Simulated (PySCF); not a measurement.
```xyz
11

Cu    0.0213   -0.0077   -1.3395
C     0.0212   -0.0116    0.5151
N     0.0111   -0.0111    1.6820
C    -0.0009   -0.0104    3.0874
H    -0.5377    0.8752    3.4577
H     1.0288    0.0077    3.4721
H    -0.5065   -0.9136    3.4590
C     0.0155   -0.0045   -3.2653
H    -1.0091   -0.0126   -3.6787
H     0.5357   -0.8857   -3.6819
H     0.5188    0.8889   -3.6771
```

Geometry: PBE0-D3(BJ)/def2-SVP.

Method: wB97X-D/def2-SVPD, SCF density, gas phase in PySCF 2.14.0.

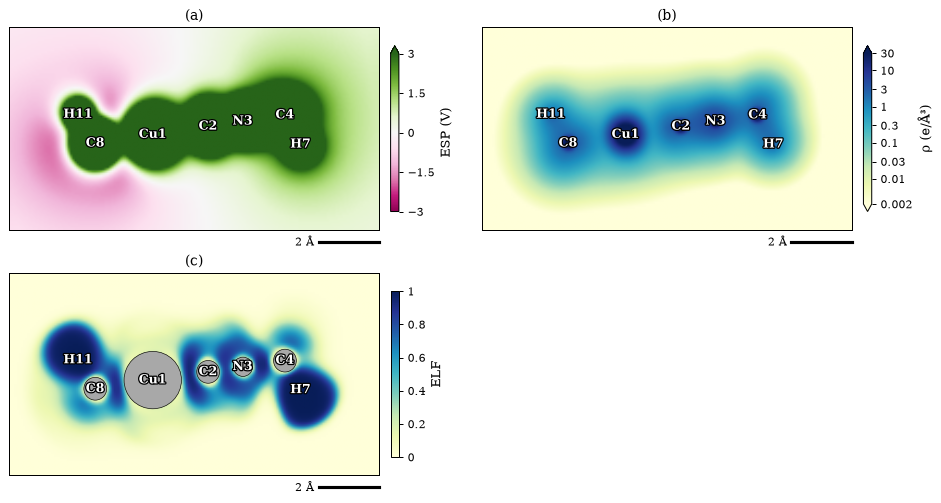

C3H6CuN (SMILES C[N+]#[C-]->[Cu][CH3]). (a) molecular electrostatic potential; (b) total electron density; (c) ELF on the plane of atoms Cu1, C8 and H11. Grey discs cover the atomic cores in the ELF map.

What does the map show?

The plane passes through Cu, C, N and H nuclei. C–N (1.17 Å): ρ is about 3.3 e/Å³ halfway; the ELF peaks at about 0.85 between the atoms: a multiple bond. C–Cu (1.85 Å): the density is about 0.79 e/Å³ at the midpoint; the ELF peaks at about 0.95 in the valence shell of C, 0.6 Å from its nucleus, and is about 0.20 at the midpoint. C–H (1.10 Å): the density is about 2 e/Å³ at the midpoint; the ELF climbs to about 1 towards the hydrogen, as it does in any bond to H (an ordinary covalent bond to hydrogen). C–Cu (1.93 Å): ρ is about 0.78 e/Å³ halfway; the ELF peaks at about 0.90 in the valence shell of C, 0.6 Å from its nucleus, and is about 0.35 at the midpoint. Outside the dense part of the molecule the potential is most negative (−1.8 V) near C8.

The TDDFT wB97X-D/def2-SVPD run behind this (11 atoms in its input) took 36 s of wall time on one thread of Arm Neoverse V2, with a peak memory of 0.82 GiB. The host was shared with other jobs, which can slow a run.
